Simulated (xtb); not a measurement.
CoN4H12F2: molecular dynamics (part 1 of 2)

- system: CoN4H12F2 (trans-CoF2(NH3)4), multiplicity 2
- method: GFN2-xTB (xtb 6.7.1)

The geometry was optimised with GFN2-xTB.

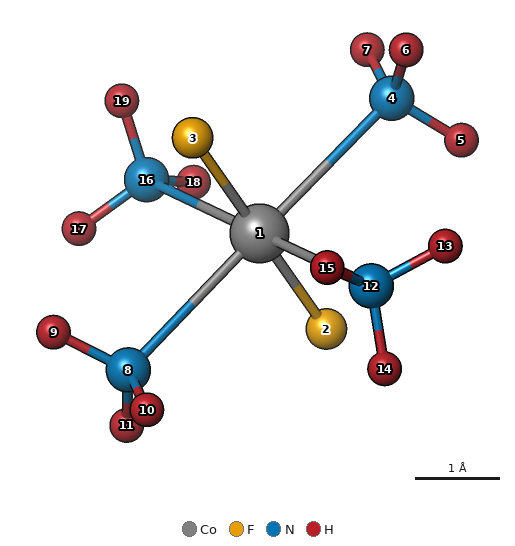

Figure 1. The structure as given in the input (ball-and-stick view, seen at a tilt; atoms are numbered from 1 in the order of the input). Sticks mark near contacts.

Input (struc.tmol)
```
$coord
      0.001492883638     -0.001776342557      0.000944863062  co
     -0.004346370087     -0.023168042288      3.252237557742  f
      0.007558904499      0.019142925642     -3.250574598753  f
      4.441706769627     -0.044937687244      0.030594665958  n
      4.977066180733      0.725843804469      1.693761525502  h
      5.045965595237      1.029144847471     -1.427669189894  h
      5.187430492926     -1.794408338900     -0.127405335322  h
     -4.439741454457      0.048188016178      0.015495754222  n
     -5.041165690880     -1.004351640716     -1.459548869616  h
     -5.181458958373      1.801192455687     -0.120640115796  h
     -4.982300722098     -0.744400915013      1.666020345993  h
      0.046468365405      4.439117844836      0.007464418192  n
      1.796940571907      5.182857355705      0.163839255005  h
     -1.021189100487      5.032529642491      1.474874548487  h
     -0.731021654050      4.987686441554     -1.648256920421  h
     -0.048471475097     -4.441820153194     -0.052836742445  n
     -1.799812955616     -5.184047883163      0.101043655884  h
      1.024647299295     -5.059136986326      1.400665003573  h
      0.720231317879     -4.967693139155     -1.720009821373  h
$end
```

File xcontrol
```
$chrg 0
$spin 1
$md
   temp=500
   time=0.2
   step=0.1
   dump=20
   hmass=1
   shake=0
   nvt=false
$end
```

Launch command:
```bash
xtb struc.tmol --md --gfn2 --input xcontrol -P 1 > struc.out 2> xtb.err
```

Output
```
* xtb version 6.7.1
   ID    Z sym.   atoms
    1   27 co     1
    2    9 f      2, 3
    3    7 n      4, 8, 12, 16
    4    1 h      5-7, 9-11, 13-15, 17-19

           -------------------------------------------------
          |                Calculation Setup                |
           -------------------------------------------------

          program call               : xtb struc.tmol --md --gfn2 --input xcontrol -P 1
          coordinate file            : struc.tmol
          omp threads                :                     1

molecular fragmentation (1/2 indicates fragments):
1111112222222222222
# atoms in fragment 1/2:     6    13
 fragment masses (1/2) :      112.95       52.10
CMA distance (Bohr)    :   2.030
constraining FC (au)   :  0.0500

           -------------------------------------------------
          |                 G F N 2 - x T B                 |
           -------------------------------------------------

      * Hamiltonian:
        H0-scaling (s, p, d)           1.850000    2.230000    2.230000
        zeta-weighting                 0.500000
      * Dispersion:
        s8                             2.700000
        a1                             0.520000
        a2                             5.000000
        s9                             5.000000
      * Repulsion:
        kExp                           1.500000    1.000000
        rExp                           1.000000
      * Coulomb:
        alpha                          2.000000
        third order                    shell-resolved
        anisotropic                    true
        a3                             3.000000
        a5                             4.000000
        cn-shift                       1.200000
        cn-exp                         4.000000
        max-rad                        5.000000

          ...................................................
          :                      SETUP                      :
          :.................................................:
          :  # basis functions                  46          :
          :  # atomic orbitals                  45          :
          :  # shells                           27          :
          :  # electrons                        55          :
          :  max. iterations                   250          :
          :  Hamiltonian                  GFN2-xTB          :
          :  restarted?                      false          :
          :  GBSA solvation                  false          :
          :  PC potential                    false          :
          :  electronic temp.          300.0000000     K    :
          :  accuracy                    1.0000000          :
          :  -> integral cutoff          0.2500000E+02      :
          :  -> integral neglect         0.1000000E-07      :
          :  -> SCF convergence          0.1000000E-05 Eh   :
          :  -> wf. convergence          0.1000000E-03 e    :
          :  Broyden damping             0.4000000          :
          :  net charge                          0          :
          :  unpaired electrons                  1          :
          ...................................................

 iter      E             dE          RMSdq      gap      omega  full diag
   1    -30.7723915 -0.307724E+02  0.786E+00    1.06       0.0  T
   2    -31.2066573 -0.434266E+00  0.326E+00    1.41       1.0  T
   3    -31.2191264 -0.124690E-01  0.216E+00    1.45       1.0  T
   4    -31.2202206 -0.109426E-02  0.308E-01    1.49       1.0  T
   5    -31.2208615 -0.640879E-03  0.143E-01    1.48       1.0  T
   6    -31.2208802 -0.186880E-04  0.166E-02    1.47       1.4  T
   7    -31.2208828 -0.258796E-05  0.115E-02    1.47       2.0  T
   8    -31.2208835 -0.687142E-06  0.599E-03    1.47       3.8  T
   9    -31.2208837 -0.235341E-06  0.301E-04    1.47      76.3  T
  10    -31.2208837 -0.956426E-10  0.270E-04    1.47      85.1  T

   *** convergence criteria satisfied after 10 iterations ***

         #    Occupation            Energy/Eh            Energy/eV
      -------------------------------------------------------------
         1        2.0000           -0.6665717             -18.1383
       ...           ...                  ...                  ...
        22        2.0000           -0.3527170              -9.5979
        23        2.0000           -0.3527159              -9.5979
        24        2.0000           -0.3526783              -9.5969
        25        2.0000           -0.2790858              -7.5943
        26        1.9979           -0.2660513              -7.2396
        27        1.5012           -0.2601832              -7.0799
        28        1.5008           -0.2601818              -7.0799 (HOMO)
        29                         -0.2061209              -5.6088 (LUMO)
        30                          0.0152587               0.4152
        31                          0.0336579               0.9159
        32                          0.0336961               0.9169
        33                          0.0857005               2.3320
       ...                                ...                  ...
        45                          1.1039682              30.0405
      -------------------------------------------------------------
                  HL-Gap            0.0540609 Eh            1.4711 eV
             Fermi-level           -0.2465065 Eh           -6.7078 eV

 SCC (total)                   0 d,  0 h,  0 min,  0.028 sec
 SCC setup                      ...        0 min,  0.000 sec (  0.735%)
 Dispersion                     ...        0 min,  0.000 sec (  0.608%)
 classical contributions        ...        0 min,  0.000 sec (  0.231%)
 integral evaluation            ...        0 min,  0.006 sec ( 21.593%)
 iterations                     ...        0 min,  0.012 sec ( 42.245%)
 molecular gradient             ...        0 min,  0.009 sec ( 33.260%)
 printout                       ...        0 min,  0.000 sec (  1.220%)

         :::::::::::::::::::::::::::::::::::::::::::::::::::::
         ::                     SUMMARY                     ::
         :::::::::::::::::::::::::::::::::::::::::::::::::::::
         :: total energy             -30.987323439960 Eh    ::
         :: gradient norm              0.000026597497 Eh/a0 ::
         :: HOMO-LUMO gap              1.471071258896 eV    ::
         ::.................................................::
         :: SCC energy               -31.220781008984 Eh    ::
         :: -> isotropic ES            0.126545971168 Eh    ::
         :: -> anisotropic ES          0.019218767219 Eh    ::
         :: -> anisotropic XC          0.011778435579 Eh    ::
         :: -> dispersion             -0.010729829952 Eh    ::
         :: repulsion energy           0.233457569024 Eh    ::
         :: add. restraining           0.000000000000 Eh    ::
         :: total charge               0.000000000000 e     ::
         :::::::::::::::::::::::::::::::::::::::::::::::::::::

           -------------------------------------------------
          |                Property Printout                |
           -------------------------------------------------

    * Orbital Energies and Occupations

         #    Occupation            Energy/Eh            Energy/eV
      -------------------------------------------------------------
         1        2.0000           -0.6665717             -18.1383
       ...           ...                  ...                  ...
        16        2.0000           -0.4037587             -10.9868
        17        2.0000           -0.4037523             -10.9867
        18        2.0000           -0.3821973             -10.4001
        19        2.0000           -0.3672594              -9.9936
        20        2.0000           -0.3570267              -9.7152
        21        2.0000           -0.3570252              -9.7152
        22        2.0000           -0.3527170              -9.5979
        23        2.0000           -0.3527159              -9.5979
        24        2.0000           -0.3526783              -9.5969
        25        2.0000           -0.2790858              -7.5943
        26        1.9979           -0.2660513              -7.2396
        27        1.5012           -0.2601832              -7.0799
        28        1.5008           -0.2601818              -7.0799 (HOMO)
        29                         -0.2061209              -5.6088 (LUMO)
        30                          0.0152587               0.4152
        31                          0.0336579               0.9159
        32                          0.0336961               0.9169
        33                          0.0857005               2.3320
        34                          0.2221193               6.0442
        35                          0.2295069               6.2452
        36                          0.2295936               6.2476
        37                          0.2333832               6.3507
        38                          0.2346688               6.3857
        39                          0.2354227               6.4062
       ...                                ...                  ...
        45                          1.1039682              30.0405
      -------------------------------------------------------------
                  HL-Gap            0.0540609 Eh            1.4711 eV
             Fermi-level           -0.2465065 Eh           -6.7078 eV

     #   Z          covCN         q      C6AA      α(0)
     1  27 co       2.611     0.132   140.414    24.280
     2   9 f        0.695    -0.471    14.462     4.490
     3   9 f        0.695    -0.471    14.465     4.490
     4   7 n        2.886    -0.321    28.243     7.893
     5   1 h        0.860     0.179     1.217     1.728
     6   1 h        0.860     0.177     1.234     1.740
     7   1 h        0.860     0.168     1.287     1.777
     8   7 n        2.885    -0.321    28.245     7.893
     9   1 h        0.860     0.177     1.234     1.740
    10   1 h        0.860     0.168     1.287     1.777
    11   1 h        0.860     0.179     1.217     1.728
    12   7 n        2.886    -0.321    28.245     7.893
    13   1 h        0.860     0.168     1.287     1.777
    14   1 h        0.860     0.177     1.234     1.740
    15   1 h        0.860     0.179     1.217     1.728
    16   7 n        2.886    -0.321    28.242     7.893
    17   1 h        0.860     0.168     1.287     1.777
    18   1 h        0.860     0.176     1.235     1.741
    19   1 h        0.860     0.180     1.216     1.728

 Mol. C6AA /au·bohr⁶  :       2870.337730
 Mol. C8AA /au·bohr⁸  :      81655.369811
 Mol. α(0) /au        :         85.816346

Wiberg/Mayer (AO) data.
largest (>0.10) Wiberg bond orders for each atom

 ---------------------------------------------------------------------------
     #   Z sym  total        # sym  WBO       # sym  WBO       # sym  WBO
```

The xtb run behind this (19 atoms in its input) took 42 s on one thread of Intel Xeon at 2.5 GHz (Skylake/Cascade Lake). The host was shared with other jobs, which can slow a run.
